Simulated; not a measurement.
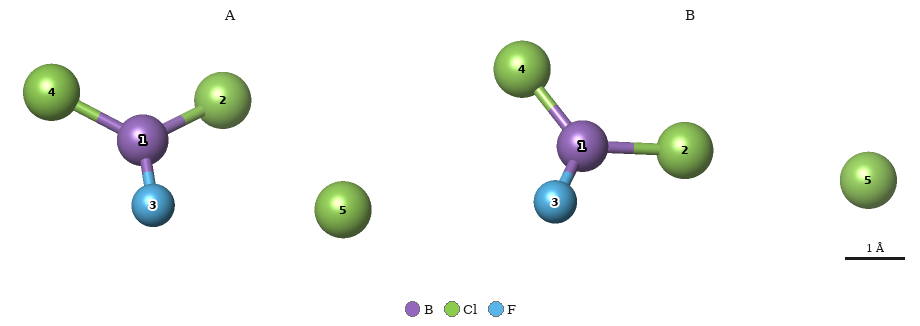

Two geometries of BCl3F (multiplicity 2), drawn at one scale. One is the start of a relaxation, the other its converged end. A ball-and-stick model, seen at a tilt.

The calculation used UKS PBE-D4/6-31G* in the program. Set-up: collinear spin; force threshold 0.03 eV/Å; at most 50 steps.

> Which one is relaxed?

Structure A is the relaxed one. The run was meant to prepare an end point of a later path (reaction) calculation, from a guessed geometry; whether the relaxed structure still is that end point isn't judged here. Over 10 geometry steps the energy falls by 24.9 kJ/mol. The largest force component goes from 1.1 to 0.0039 eV/Å. Cl5 moves most after the best rigid fit: 1.41 Å. Largest moves by element: Cl 1.41 Å, F 1.02 Å, B 0.40 Å. Some distances before and after: Cl2–Cl5 3.236 → 2.817 Å, B1–Cl2 1.820 → 1.774 Å.

Limits of the set-up: the start holds two separate molecules, 3.2 Å apart at their closest, whose relative position is a soft coordinate.

Timing: the PBE-D4/6-31G* relaxation behind this (5 atoms in its input) took 23 s of wall time on 4 threads of Arm Neoverse V2, with a peak memory of 0.19 GiB. The host was shared, so the time is rough. The program was a development build.
